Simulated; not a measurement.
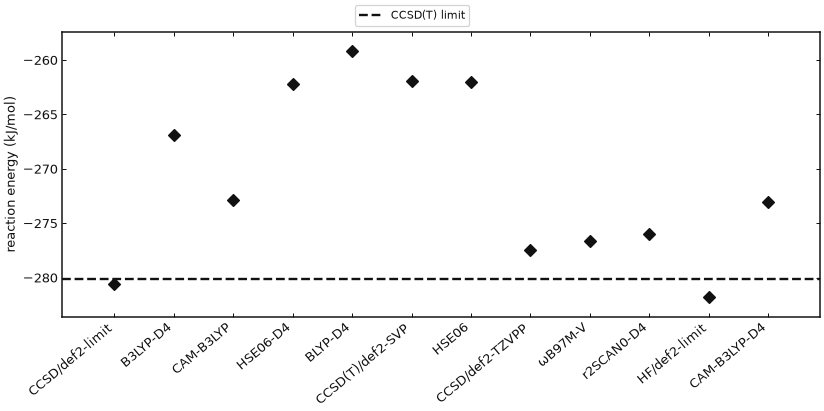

Electronic reaction energy of B₂SiH₆O (B[SiH](B)O) + CH₅BFN (NBCF) → BSiH₄OF (B[SiH](O)F) + CH₇B₂N (BCBN) (SMILES in brackets) at several levels (functionals in def2-TZVPP unless a basis is named), isolated molecules at PBE0-D4 triple-zeta geometries, minima by their frequencies, no zero-point or thermal terms. The line is frozen-core CCSD(T) at the basis limit (MP2 extrapolated from triple and quadruple zeta, plus CCSD(T) less MP2 in a smaller set). No dispersion term is added to CAM-B3LYP and HSE06. The distance of CCSD(T)/def2-SVP and CCSD/def2-TZVPP to the limit includes basis error.

**What range do the values span, the line included?**

From −281.8 kJ/mol (HF/def2-limit) to −259.2 kJ/mol (BLYP-D4).

**Give the values.**

```
           level  kJ/mol  less CCSD(T) limit
 CCSD/def2-limit  −280.6                −0.4
        B3LYP-D4  −266.9                13.3
       CAM-B3LYP  −272.8                 7.3
        HSE06-D4  −262.2                17.9
         BLYP-D4  −259.2                20.9
CCSD(T)/def2-SVP  −262.0                18.2
           HSE06  −262.0                18.1
 CCSD/def2-TZVPP  −277.5                 2.6
         ωB97M-V  −276.6                 3.5
      r2SCAN0-D4  −276.0                 4.1
   HF/def2-limit  −281.8                −1.7
    CAM-B3LYP-D4  −273.1                 7.1
   CCSD(T) limit  −280.1                 0.0
```

Known limits of this run: one conformer of each flexible molecule.
